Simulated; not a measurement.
# Single-point calculation of Ga2I

Ga2I (I4/mcm, 6 atoms in the cell), computed with DFT, PBE, plane waves, PAW, no spin polarisation.

The structure was made by swapping elements on the sites of another compound; it need not be a known phase.

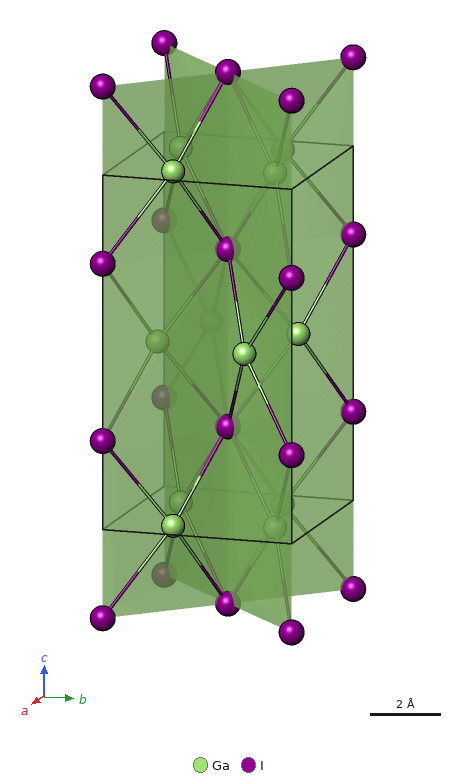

Fig. 1: The structure as given in the input (polyhedral view of the cell 2 times as large as that of the calculation, set on its symmetry axes, seen slightly off an axis; polyhedra are completed across the faces of the cell).

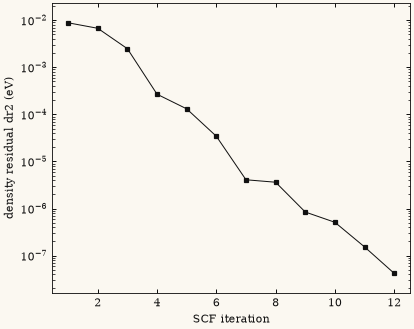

Fig. 2: Convergence of the self-consistent field: density residual dr2 against the SCF iteration. The residual falls at every step.

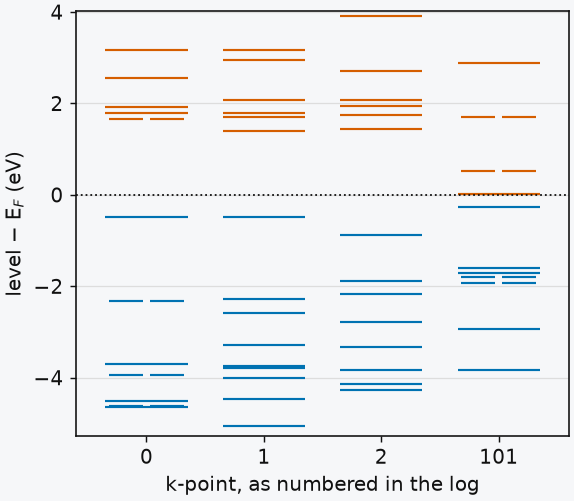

Fig. 3: Kohn–Sham levels near the Fermi level (dotted) at the few k-points that the log prints; levels within 0.02 eV of each other stand side by side. The system is metallic on the full mesh.

The input and output of the run follow.

**Input file**
```yaml
crystal:
  lattice:
    - [-2.8750316917, 2.8750316917, 5.2705192907]
    - [2.8750316917, -2.8750316917, 5.2705192907]
    - [2.8750316917, 2.8750316917, -5.2705192907]
  atoms:
    - { symbol: Ga, position: [0.6886359007, 0.1886359007, 0.8772718014] }
    - { symbol: Ga, position: [0.1886359007, 0.3113640993, 0.5] }
    - { symbol: Ga, position: [0.3113640993, 0.8113640993, 0.1227281986] }
    - { symbol: Ga, position: [0.8113640993, 0.6886359007, 0.5] }
    - { symbol: I, position: [0.25, 0.25, 0.0] }
    - { symbol: I, position: [0.75, 0.75, 0.0] }
basis:
  ecutwfc: 420
kpoints:
  mp_grid: { grid: [10, 10, 10] }
hamiltonian:
  xc: pbe
scf:
  occupations: { method: gaussian, width: 0.1 }
  mixing: { algorithm: broyden, beta: 0.2, ndim: 4 }
output:
  forces: true
  eigenvalues: true
  stress: true
```

Launched with:
```bash
dft run input.yaml --threads 1 --pin off --max-ram 2560MiB --backend cpu --events-out ev --progress --plain --runs-dir out
```

**Output**
```
Engine: dft, aarch64-unknown-linux-gnu
Pseudopotentials: kind: paw
Pseudopotential: Ga, paw, valence charge 13, recommended cutoff 420 eV (normal), Ga.paw
Pseudopotential: I, paw, valence charge 17, recommended cutoff 420 eV (normal), I.paw
Functional definition: PBE
  parameter kappa = 0.804
  parameter beta = 0.06672455060314922
  exchange = pbe_x(kappa = kappa, mu = beta*pi^2/3)
  correlation = pbe_c(beta = beta)
Crystal: 6 atoms, lattice volume = 174.260 Å³
Basis set: ecut = 420 eV, 3417 PW (Γ), exchange–correlation on 90×90×90 points (8 copies of the dense FFT grid, shifted against one another)
Bands: 52, of which v1, the nominal top of the filled ones, is band 43 counted from 1 (42 counted from 0)
Symmetry: 16 space group operations
Space group: I4/mcm (ITA 140), of the structure as read, at distance tolerance 5.6e-5 Å
k-points: 102 of 1000
Non-local potential: Ga, projectors of the file, l = 0: 2, l = 1: 2, l = 2: 3, l = 3: 1
Non-local potential: I, projectors of the file, l = 0: 2, l = 1: 2, l = 2: 2, l = 3: 2
PAW form: soft (Blöchl's): semilocal exchange-correlation on the pseudo side does not see the compensation charge
PAW one-centre angular grid: Ga, 590 points (default); XC on 64 Gauss nodes
PAW one-centre angular grid: I, 590 points (default); XC on 64 Gauss nodes
Initial density: superposition of atomic densities (neutral atoms: chi_scale 0, normalization atom), corrected by the library's trained network
Initial wavefunctions: pseudopotential atomic-orbital guess
Functional: x = pbe(κ = 0.804, μ = 0.2195149727645171), c = pbe(β = 0.06672455060314922)
SCF iter   1: F=—  HF=-30158.450534 eV  |F-HF|=—  |Δ(HF+E_count)|=         —  Δρ=1.57e-3  dr2=8.82e-3  ethr=1.77e-3  ⟨swp⟩=8.4  Hψ=21021  notcnv=0  defer=8
preconditioner: auto → Kerker (q_TF=auto, 2.425 Å⁻¹)  [metal: Δε(μ)=0.012 eV  Ē_g=13.977 eV  σ=0.100 eV  W_gap=0.07  n_scr=36 (ndim 4)  ℏωp=22.9 eV  f_vac=0.061  D(μ)=1.32/eV (n_scr^D=0)]
SCF iter   2: F=—  HF=-30158.447436 eV  |F-HF|=—  |Δ(HF+E_count)|=   3.10e-3  Δρ=1.26e-3  dr2=6.74e-3  ethr=1.03e-5  ⟨swp⟩=2.4  Hψ=9170  notcnv=0  defer=12  κ⁻¹=1.0e0(r=1)
SCF iter   3: F=—  HF=-30158.446813 eV  |F-HF|=—  |Δ(HF+E_count)|=   6.22e-4  Δρ=7.22e-4  dr2=2.48e-3  ethr=7.83e-6  ⟨swp⟩=1.3  Hψ=5112  notcnv=0  defer=12  κ⁻¹=2.4e-1(r=2)
SCF iter   4: F=—  HF=-30158.446417 eV  |F-HF|=—  |Δ(HF+E_count)|=   3.96e-4  Δρ=3.89e-4  dr2=2.68e-4  ethr=2.88e-6  ⟨swp⟩=2.0  Hψ=6393  notcnv=0  defer=12  κ⁻¹=6.2e-4(r=3)
SCF iter   5: F=—  HF=-30158.446454 eV  |F-HF|=—  |Δ(HF+E_count)|=   3.72e-5  Δρ=1.89e-4  dr2=1.31e-4  ethr=3.12e-7  ⟨swp⟩=2.0  Hψ=9452  notcnv=0  defer=12  κ⁻¹=3.0e-4(r=4)
SCF iter   6: F=—  HF=-30158.446454 eV  |F-HF|=—  |Δ(HF+E_count)|=   2.64e-7  Δρ=1.90e-4  dr2=3.43e-5  ethr=1.52e-7  ⟨swp⟩=2.0  Hψ=9459  notcnv=0  defer=12  κ⁻¹=1.4e-4(r=4)
SCF iter   7: F=—  HF=-30158.446441 eV  |F-HF|=—  |Δ(HF+E_count)|=   1.25e-5  Δρ=4.47e-5  dr2=4.08e-6  ethr=3.99e-8  ⟨swp⟩=2.0  Hψ=9449  notcnv=0  defer=12  κ⁻¹=4.4e-5(r=4)
SCF iter   8: F=—  HF=-30158.446440 eV  |F-HF|=—  |Δ(HF+E_count)|=   1.16e-6  Δρ=4.37e-5  dr2=3.62e-6  ethr=4.74e-9  ⟨swp⟩=2.0  Hψ=9444  notcnv=0  defer=12  κ⁻¹=2.3e-3(r=4)
SCF iter   9: F=—  HF=-30158.446444 eV  |F-HF|=—  |Δ(HF+E_count)|=   3.67e-6  Δρ=2.23e-5  dr2=8.43e-7  ethr=4.21e-9  ⟨swp⟩=2.0  Hψ=9452  notcnv=0  defer=12  κ⁻¹=7.2e-3(r=4)
SCF iter  10: F=—  HF=-30158.446444 eV  |F-HF|=—  |Δ(HF+E_count)|=   1.40e-7  Δρ=1.70e-5  dr2=5.10e-7  ethr=9.81e-10  ⟨swp⟩=2.0  Hψ=5273  notcnv=0  defer=12  κ⁻¹=1.5e-3(r=4)
SCF iter  11: F=—  HF=-30158.446443 eV  |F-HF|=—  |Δ(HF+E_count)|=   1.31e-6  Δρ=1.27e-5  dr2=1.53e-7  ethr=5.93e-10  ⟨swp⟩=2.0  Hψ=9450  notcnv=0  defer=12  κ⁻¹=2.0e-4(r=4)
SCF iter  12: F=-30158.446443 eV  HF=-30158.446443 eV  |F-HF|=5.89e-8  |Δ(HF+E_count)|=   6.51e-8  Δρ=4.78e-6  dr2=4.20e-8  ethr=1.16e-10  ⟨swp⟩=10.9  Hψ=23437  notcnv=0
SCF 1 converged in 12 iterations: F = -30158.446443 eV  dr2 = 4.20e-8
  greatest PAW one-centre occupation: 0.999 electrons in one spin orbital (limit 2), on the I atom at site 5 (counted from 0), in its partial waves of l = 2
SCF converged after 12 iterations
Stability not checked: this state was not tested for a lower state beside it, because the mixer in use, unlike msr1, does not test its closes by its own steps (another_mixer; see scf.mixing.algorithm and scf.lower_state_search)
Free energy (F): -30158.446443 eV
Harris-Foulkes:  -30158.446443 eV  (|F-HF|=5.89e-8)
Internal energy: -30158.439726 eV  (E = F + TS)
E sigma→0 (E₀):  -30158.443084 eV
Entropy (-TS):   -0.006717 eV (-1.120 meV/atom)
Fermi energy:    7.105530 eV
--- Per-component energies (eV) ---
  E_band       = -1030.729729
  E_kinetic    = 830.425005
  E_local      = -11981.650329  (includes V_loc(G=0)·N_el)
  E_nonlocal   = 1500.924917
  E_hartree    = 5772.924348
  E_xc         = -532.145788
  E_vxc        = -486.726418  (∫ρ·V_xc dr)
  E_paw        = -17565.144217  (= ΣΔE_a)
  E_vpaw       = -2439.541093  (= ΣTr[D̂ρ^β])
  E_aug_tail   = -0.000497  (compensation charges beyond the density's cutoff)
  E_ewald      = -8183.773166
  E_smearing   = -0.006717  (= −TS)
  E_closure    = -0.000000  (closes the sum)
  Σ components = -30158.446443   (vs F -30158.446443, Δ=0.00e0)
--- Forces (eV/Å), atoms counted from 1 ---
  atom   1  Ga     0.00058413     0.00058413     0.00000000
  atom   2  Ga    -0.00058413     0.00058413     0.00000000
  atom   3  Ga    -0.00058413    -0.00058413     0.00000000
  atom   4  Ga     0.00058413    -0.00058413     0.00000000
  atom   5  I      0.00000000    -0.00000000     0.00000000
  atom   6  I     -0.00000000    -0.00000000     0.00000000
  max |Σ_I F_I| component: 2.49e-18 eV/Å
--- Stress (GPa, compression-positive) ---
       -0.010161       0.000000       0.000000
        0.000000      -0.010161       0.000000
       -0.000000      -0.000000      -0.016096
  P = ⅓ Tr σ = -0.0121 GPa (-0.121 kbar)
--- Band table (eV; the first three rows and the last of 102) ---
  k-point 0: bands = ["-38.3506", "-38.3501", "-38.3268", "-38.3268", "-38.3265", "-38.3265", "-38.2561", "-38.2551", "-38.2547", "-38.2544", "-8.0122", "-7.9893", "-7.9786", "-7.9786", "-7.9534", "-7.9434", "-7.9358", "-7.9331", "-7.9331", "-7.8644", "-7.8606", "-7.8508", "-7.8507", "-7.8389", "-7.8389", "-7.8321", "-7.8321", "-7.7934", "-7.7934", "-7.7244", "-6.2946", "-5.5255", "-0.5803", "2.4534", "2.4954", "2.4954", "2.5846", "3.1573", "3.1573", "3.4024", "4.7749", "4.7749", "6.6110", "8.7553", "8.7553", "8.8991", "9.0300", "9.6543", "10.2701", "11.7862", "11.7862", "12.5923"]
  k-point 1: bands = ["-38.3506", "-38.3501", "-38.3268", "-38.3267", "-38.3265", "-38.3265", "-38.2560", "-38.2551", "-38.2547", "-38.2545", "-8.0088", "-7.9874", "-7.9866", "-7.9737", "-7.9542", "-7.9449", "-7.9308", "-7.9285", "-7.9210", "-7.8728", "-7.8636", "-7.8634", "-7.8516", "-7.8421", "-7.8396", "-7.8348", "-7.8125", "-7.7987", "-7.7965", "-7.7236", "-6.2637", "-5.5549", "-0.5278", "1.7146", "2.0384", "2.6481", "3.1000", "3.3196", "3.3613", "3.8125", "4.5237", "4.8171", "6.6156", "8.4988", "8.7991", "8.9068", "9.1773", "10.0504", "10.2767", "11.5609", "11.7205", "12.6648"]
  k-point 2: bands = ["-38.3505", "-38.3502", "-38.3268", "-38.3267", "-38.3266", "-38.3265", "-38.2558", "-38.2551", "-38.2548", "-38.2547", "-8.0058", "-7.9888", "-7.9788", "-7.9601", "-7.9570", "-7.9449", "-7.9246", "-7.9194", "-7.8975", "-7.8896", "-7.8790", "-7.8720", "-7.8579", "-7.8473", "-7.8421", "-7.8402", "-7.8128", "-7.8047", "-7.7845", "-7.7233", "-6.1796", "-5.6297", "-0.3794", "1.1082", "1.4551", "2.8259", "2.9611", "3.2671", "3.7783", "4.3166", "4.9389", "5.2181", "6.2347", "8.5410", "8.8433", "9.0497", "9.1845", "9.8053", "11.0215", "11.5804", "11.6265", "12.5102"]
  k-point 101: bands = ["-38.3506", "-38.3501", "-38.3267", "-38.3267", "-38.3265", "-38.3265", "-38.2561", "-38.2551", "-38.2547", "-38.2544", "-8.0057", "-7.9789", "-7.9789", "-7.9626", "-7.9534", "-7.9430", "-7.9341", "-7.9341", "-7.9325", "-7.8639", "-7.8606", "-7.8528", "-7.8507", "-7.8389", "-7.8389", "-7.8326", "-7.8326", "-7.7944", "-7.7944", "-7.7262", "-6.1308", "-5.6370", "-1.7410", "1.5616", "1.5616", "3.2765", "4.1763", "5.1669", "5.1669", "5.3193", "5.3193", "5.3894", "5.5155", "6.8294", "7.1224", "7.6201", "7.6201", "8.8152", "8.8152", "9.9933", "11.1862", "11.9702"]
```

**Key numbers**

```tsv
quantity	value
outcome	converged
space group (tolerance 0.01 Å)	I4/mcm (140)
electrons treated	86
free energy	−30158.4464 eV
Fermi energy	7.106 eV
gap on the k-point mesh	none (metallic)
pressure	−0.01 GPa
largest force (length of the vector)	0.001 eV/Å
hardware	1 thread of Arm Neoverse V1, 24 GiB of memory available, shared host
wall time	73 s
peak memory	0.82 GiB
```

**Remarks**

Settings chosen away from the usual ones: scf.mixing.algorithm set to broyden; scf.mixing.beta set to 0.2; scf.mixing.ndim set to 4.
